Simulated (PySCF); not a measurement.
**Excited-state calculation, with input and output: CH5AlS**

System: CH5AlS, SMILES C[S][AlH2].
Method: TDA BLYP/def2-SVPD, vertical, gas phase, core orbitals frozen in the response (PySCF 2.14.0).

The run did not end well. The geometry comes from this level: GFN2-xTB.

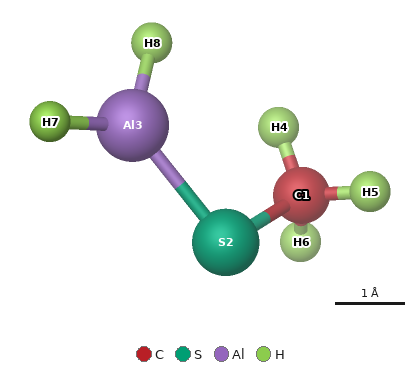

*The structure as given in the input (ball-and-stick view, seen at a tilt; atoms are numbered from 1 in the order of the input). Sticks mark near contacts.*

Input file:
```
{"job": {"kind": "uv", "xc": "BLYP", "basis": "def2-SVPD", "nstates": 12, "ntriplets": 2, "tda": true, "max_iter": 3, "scf": {"max_cycle": 64}}, "charge": 0, "multiplicity": 1}
C     -1.347489    -0.054933     0.079619
S     -0.080539    -1.360237    -0.208266
Al     1.674451    -0.047611    -0.123931
H     -0.872480     0.922240     0.202152
H     -2.014375    -0.042277    -0.776414
H     -1.900174    -0.317952     0.975594
H      3.115769    -0.548927    -0.297128
H      1.433895     1.459109     0.123811
```

The first line tells a small driver script what to run in PySCF; the rest is the geometry in Å.

Machine: 1 CPU thread, shared host.

Launched with:
```bash
OMP_NUM_THREADS=1 python <driver script> task.json out
```

What the program printed:
```
final grid: 61704 points
cycle   1  E = -681.4491062512  dE = -4.744e-02  |g| = 3.489e-01  |ddm| = 3.128e+00
cycle   2  E = -681.3779438644  dE =  7.116e-02  |g| = 5.777e-01  |ddm| = 1.272e+00
cycle   3  E = -681.4865875779  dE = -1.086e-01  |g| = 1.038e-01  |ddm| = 8.793e-01
cycle   4  E = -681.4910744659  dE = -4.487e-03  |g| = 2.801e-02  |ddm| = 2.087e-01
cycle   5  E = -681.4912699791  dE = -1.955e-04  |g| = 1.343e-02  |ddm| = 4.578e-02
cycle   6  E = -681.4913231124  dE = -5.313e-05  |g| = 2.429e-03  |ddm| = 1.937e-02
cycle   7  E = -681.4913254362  dE = -2.324e-06  |g| = 3.826e-04  |ddm| = 4.365e-03
cycle   8  E = -681.4913254962  dE = -6.000e-08  |g| = 1.212e-04  |ddm| = 1.039e-03
cycle   9  E = -681.4913255013  dE = -5.163e-09  |g| = 1.930e-05  |ddm| = 2.370e-04
cycle  10  E = -681.4913255015  dE = -1.405e-10  |g| = 4.050e-06  |ddm| = 4.179e-05
converged SCF energy = -681.4913255015

Static polarisability (au): isotropic 67.172, principal 53.970 64.990 82.556

Singlet excitations
state   eV       nm        f      main configurations
  1   4.6415    267.1   0.08888   H->L 0.93
  2   5.0848    243.8   0.00028   H-1->L 0.98
  3   5.4183    228.8   0.00027   H-2->L 0.96
  4   5.5355    224.0   0.03068   H->L+1 0.92
  5   5.7231    216.6   0.04178   H->L+2 0.95
  6   6.1471    201.7   0.01229   H->L+3 0.99
  7   6.4966    190.8   0.02311   H->L+4 0.98
  8   6.6005    187.8   0.02014   H-1->L+1 0.79, H-2->L+1 0.10
  9   6.7061    184.9   0.04804   H-1->L+2 0.76, H-2->L+1 0.11, H-2->L+2 0.09
 10   6.9123    179.4   0.07789   H-2->L+1 0.71, H-1->L+3 0.09
 11   6.9844    177.5   0.03998   H-2->L+2 0.83
 12   7.0143    176.8   0.01219   H-3->L 0.92

Triplet excitations (Tamm-Dancoff, eV): 3.7193 4.7868
```

Outcome:

| quantity | value |
| --- | --- |
| outcome | not converged |
| total energy | −681.491326 hartree |
| HOMO | −5.96 eV |
| LUMO | −1.95 eV |
| dipole moment | 1.33 D |
| mean polarisability | 67.17 a.u. |
| lowest singlet excitation | 4.64 eV |
| wall time | 5.1 s |
| peak memory | 0.46 GiB |

What went wrong:

Some settings of this run were drawn to be unusual or wrong. The run did not converge. At least one of its steps failed, so the values that rest on that step are not results. Checks after the run noted: response equations did not converge.

Hardware used: one thread of Arm Neoverse V1. The machine was shared with other jobs.
